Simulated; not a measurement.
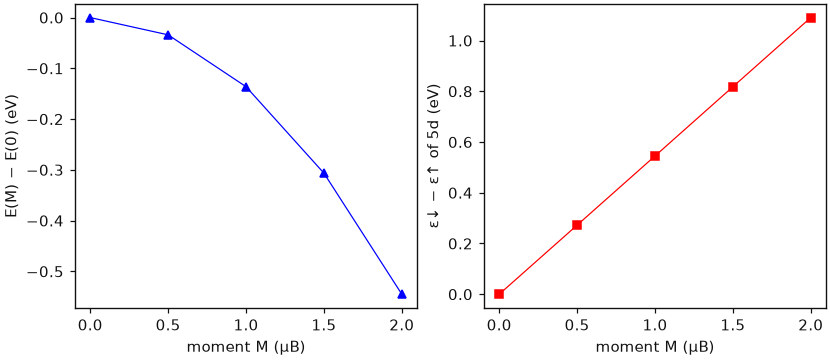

For Hf in [Xe] 4f14 5d2 6s2, the spin moment of the 5d shell is fixed at a series of values. All numbers are computed, not measured: scalar-relativistic Kohn-Sham, PBEsol, spin-polarised, spherical densities, point nucleus (the in-house radial solver). The plot shows the energy and the exchange splitting.

Describe both curves.

Answer. The energy falls with the moment, to −0.545 eV at M = 2 μB, the largest moment run, in line with Hund's first rule (at fractional spins the functional's fractional-spin error adds to the fall). A fit E = −I M²/4 gives an exchange integral I of about 0.54 eV, and the exchange splitting grows nearly in proportion to M, to 1.09 eV (0.55 eV per μB).

Timing: 5 timed runs behind this took 0.35 to 0.36 s of wall time each (median 0.35 s), on one thread (processor not recorded).
